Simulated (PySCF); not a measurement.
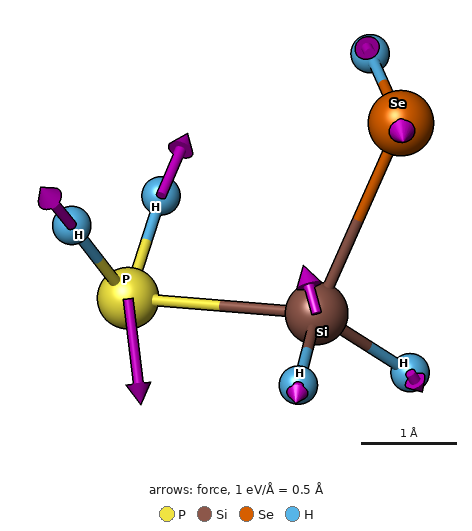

Starting geometry of SiPH5Se with the computed forces as purple arrows. The picture is a ball-and-stick view, seen at a tilt.

The start comes from GFN2-xTB. Its atoms were then displaced at random by about 0.01 Å.

Level of theory: PySCF 2.14.0, density-fitted response routines, PBE0-D3(BJ)/def2-SVP geometry optimisation, gas phase. 

> What follows when this structure is relaxed?

It isn't relaxed: the largest force vector, on the P atom, is 2.29 eV/Å. The final displacements have little in common with the starting forces (cosine between the two patterns 0.19). The largest move after the best rigid fit is that of an H atom, 0.25 Å. By element the largest moves are H 0.25 Å, Se 0.21 Å, P 0.10 Å, Si 0.07 Å. Some distances before and after: H–P 1.357 → 1.430 Å, H–Se 1.439 → 1.472 Å, H–Si 1.462 → 1.494 Å, Se–Si 2.307 → 2.287 Å. Bond angles that change, for instance: Se–Si–H 107.5° → 111.0°, H–Si–H 112.3° → 109.5°, Si–P–H 95.8° → 93.2°. Among other motions, groups turn about Se–Si by about 20°. The energy falls by 0.180 eV in 8 geometry steps. The run took 26 s on 1 thread of Intel(R) Xeon(R) CPU @ 2.60GHz (shared host).
